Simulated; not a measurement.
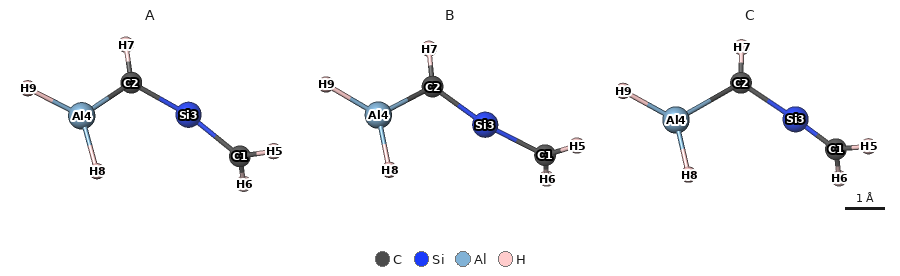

3 geometries from one relaxation of C2H5AlSi, in shuffled order. A ball-and-stick model, seen at a tilt.



The calculation used RKS PBE-D4/def2-SVP. Settings: force threshold 0.03 eV/Å; at most 250 steps.

Order the frames from highest to lowest energy.

Answer. C, B, A. They are steps 0, 3, 15, at +154.1 kcal/mol, +5.22 kcal/mol relative to the last. The largest move after the best rigid fit is that of H7, 0.44 Å. By element the largest moves are H 0.44 Å, C 0.28 Å, Al 0.23 Å, Si 0.22 Å. Among the contacts that change: C2–Al4 2.395 → 1.923 Å, C1–Si3 1.302 → 1.710 Å, C2–H7 1.060 → 1.106 Å, Al4–H8 1.583 → 1.602 Å. Among the angles between lasting bonds that change: C1–Si3–C2 176.6° → 167.9°, Al4–C2–H7 130.4° → 124.9°, Si3–C2–H7 114.4° → 117.8°. Over 13 accepted moves (15 points after the start) the energy falls by 154.1 kcal/mol. The largest force component goes from 24 to 0.025 eV/Å. The line search rejected the trial steps at points 5, 8 of the run, counted from 0. The run took 27 s on 2 threads of Arm Neoverse V1, with other jobs on the host.
